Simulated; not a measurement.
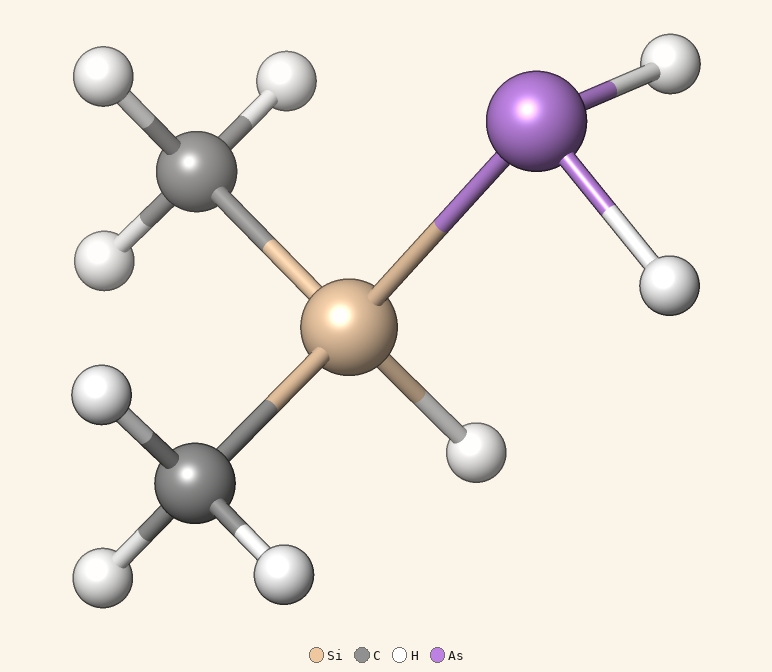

A ball-and-stick model of a molecule. Every bond is drawn as one stick, whatever its order.

The geometry was computed by an optimisation with PBE0-D4/def2-TZVP.

Describe the molecule.

The molecule is C₂H₉AsSi. This geometry has Cs symmetry. Coordination: 1 Si tetrahedral; 2 C tetrahedral; 1 As trigonal pyramidal.

More results for the same structure follow; atom numbers are the same in all pictures, views and colours differ.

Electronic properties

Properties computed with RKS PBE0-D4/def2-TZVPP.

**What is the LUMO energy (Kohn–Sham orbital)?**

0.40 eV.

**What is the dispersion correction?**

−24.3 kJ/mol.

**What is the HOMO energy (Kohn–Sham orbital)?**

−7.08 eV.

Vibrations

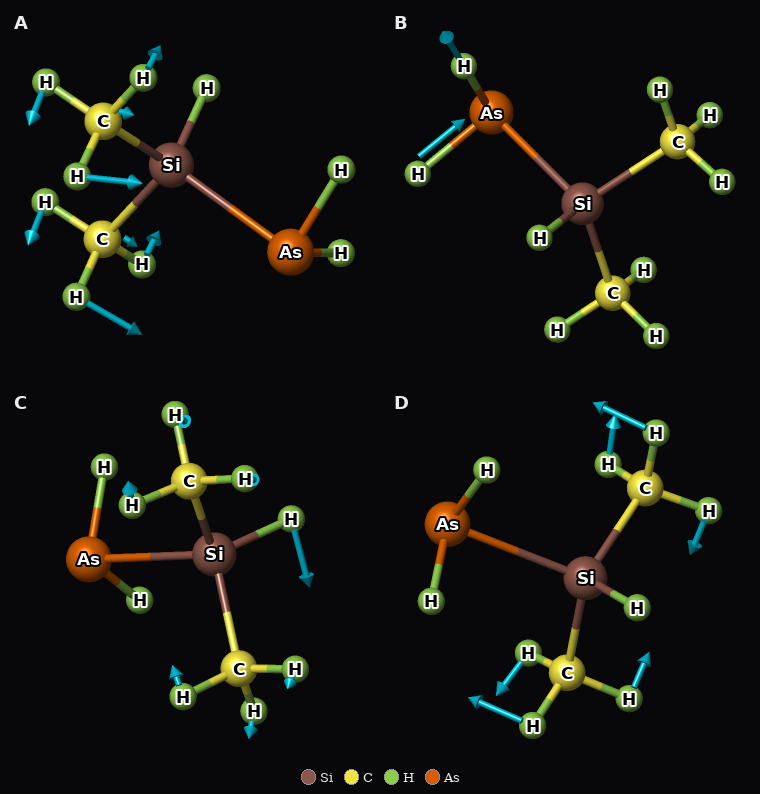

4 normal modes of one molecule or complex, as arrows. Harmonic vibrations computed with RKS PBE0-D4/def2-TZVP at a stationary point of the same level.

**Match the panels to the wavenumbers 154 cm⁻¹, 902 cm⁻¹, 1458 cm⁻¹, 2217 cm⁻¹.**

A: 154 cm⁻¹
B: 2217 cm⁻¹, out-of-phase stretching of 2 As–H bonds
C: 902 cm⁻¹, C–Si–H bending
D: 1458 cm⁻¹, H–C–H bending

Charges

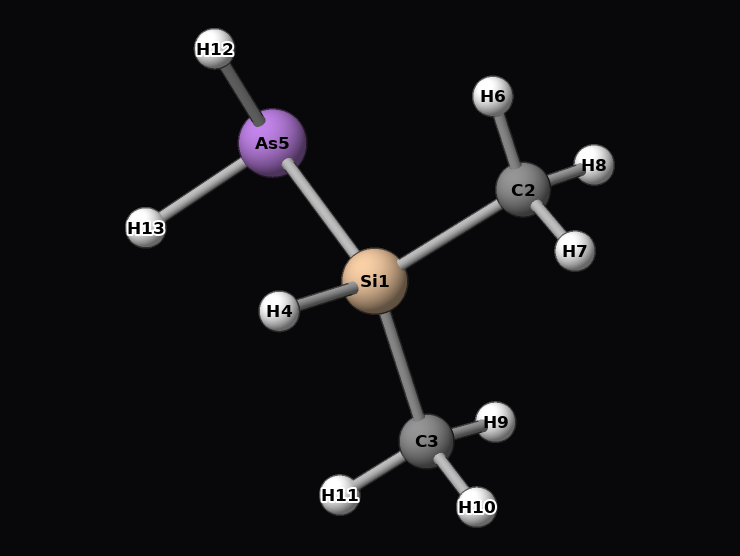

The questions are on Mulliken charges. Method: RKS PBE0-D4/def2-TZVP.

**Which atom carries the highest charge (most positive or least negative)?**

Si1 (0.24 e).

**And the lowest?**

C2, C3 (−0.48 e).

Give the Mulliken charges atom by atom.

```csv
atom,value (e)
Si1,0.24
C2,−0.48
C3,−0.48
H4,−0.03
As5,−0.22
H6,0.14
H7,0.14
H8,0.14
H9,0.14
H10,0.14
H11,0.14
H12,0.07
H13,0.07
```

Mulliken values depend strongly on the basis set and can even reverse the polarity of a bond.

Wall-clock times with 13 atoms in the input: PBE0-D4/def2-TZVPP, 6 s; PBE0-D4/def2-TZVP relaxation, 27 s; PBE0-D4/def2-TZVP vibrational analysis, 5.2 min. They ran on 8 threads of Intel Xeon at 2.5 GHz. Launch command: `dft run in.yaml --threads 8 --pin off --events-out ev --progress --plain --max-ram 19148MiB`. This isn't a like-for-like benchmark. The hosts were shared with other jobs. The program was a development build.
